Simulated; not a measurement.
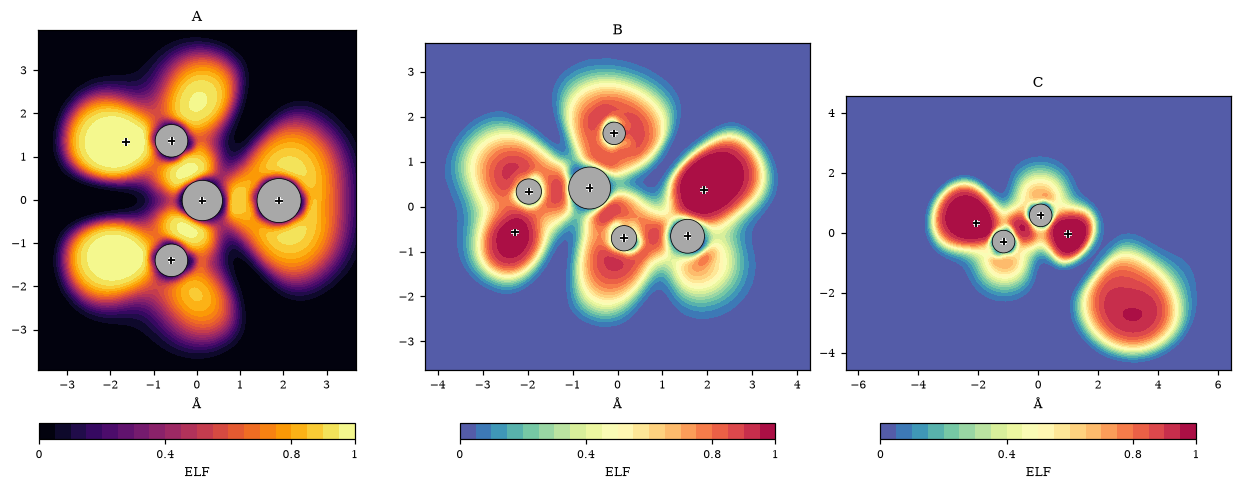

The ELF of 3 systems, each on a plane through atoms (crosses mark nuclei in the plane; grey discs cover the cores).

The calculation used RKS PBE0-D4/def2-TZVPP.

System 1: C$_{2}$H$_{6}$BCl···CH$_{4}$, the plane of atoms C4, B1 and Cl6. The product side of a reaction path; geometry: PBE0-D4/def2-TZVP.

```xyz
15

B    -0.8293    0.6510   -0.6198
C     2.0214   -0.3698    1.2632
C    -0.3585   -0.2691   -1.7855
C    -1.7382    0.2088    0.5657
H     1.7817    0.6349    0.9156
Cl   -0.3803    2.3660   -0.7051
H     2.9788   -0.6785    0.8447
H     2.0816   -0.3714    2.3511
H     1.2466   -1.0667    0.9437
H    -0.3936   -1.3316   -1.5376
H    -1.0429   -0.1118   -2.6306
H     0.6367   -0.0104   -2.1528
H    -1.5049    0.7319    1.4952
H    -1.7279   -0.8691    0.7383
H    -2.7712    0.4857    0.3138
```

System 2: CH$_{4}$BFO$_{2}$, the plane of atoms O2, B1 and O3. The reactant side of a reaction path; geometry: PBE0-D4/def2-TZVP.

| atom | x (Å) | y (Å) | z (Å) |
| --- | --- | --- | --- |
| B | 0.1929 | -1.0427 | -0.1792 |
| O | 0.9668 | -1.9054 | -0.8809 |
| O | 0.3442 | 0.2963 | -0.3103 |
| C | -0.4450 | 1.2254 | 0.4073 |
| H | 0.2095 | 1.8434 | 1.0248 |
| F | -0.7194 | -1.5630 | 0.6416 |
| H | 1.5946 | -1.4489 | -1.4455 |
| H | -0.9674 | 1.8680 | -0.3039 |
| H | -1.1763 | 0.7268 | 1.0460 |

System 3: AlAsH$_{4}$···C$_{2}$H$_{6}$, the plane of atoms C3, C2 and H6. The product side of a reaction path; geometry: PBE0-D4/def2-TZVP.

```xyz
14

Al   -1.1357    1.0233   -0.6601
C     1.1071    0.1777    0.8305
C     0.9295   -1.1280    1.5804
H    -0.6091    2.5201   -0.6440
H    -1.9982    0.4454    0.5411
H     0.8918    0.0381   -0.2428
As   -0.8878   -0.3201   -2.6872
H     2.1341    0.5480    0.8600
H     0.4812    0.9715    1.2526
H     1.5550   -1.9155    1.1560
H    -0.1080   -1.4664    1.5434
H     1.2033   -1.0130    2.6310
H    -2.3418   -0.7631   -2.6015
H    -1.2214    0.8820   -3.5595
```

Which map belongs to which system?

Answer. Panel A is system 1, C$_{2}$H$_{6}$BCl···CH$_{4}$: the plane holds B, C, Cl and H. C–B (1.56 Å): the ELF peaks at about 0.95 between the atoms: localised, covalent bonding. Panel B is system 2, CH$_{4}$BFO$_{2}$: the plane holds B, O, C, F and H. B–F (1.33 Å): the ELF peaks at about 0.85 between the atoms; a polar covalent bond. Panel C is system 3, AlAsH$_{4}$···C$_{2}$H$_{6}$: the plane holds C and H. C–C (1.52 Å): the ELF peaks at about 0.95 between the atoms: localised, covalent bonding.

Cost: 3 timed runs behind this (PBE0-D4/def2-TZVPP; inputs of 9 to 15 atoms) took 2 to 2.6 s of wall time each, on 4 to 8 threads of Arm Neoverse V1. Launch command of the longest: `dft run in.yaml --threads 8 --pin off --events-out ev --progress --plain --max-ram 19148MiB`. The hosts were shared, so the times are rough. The program was a development build.
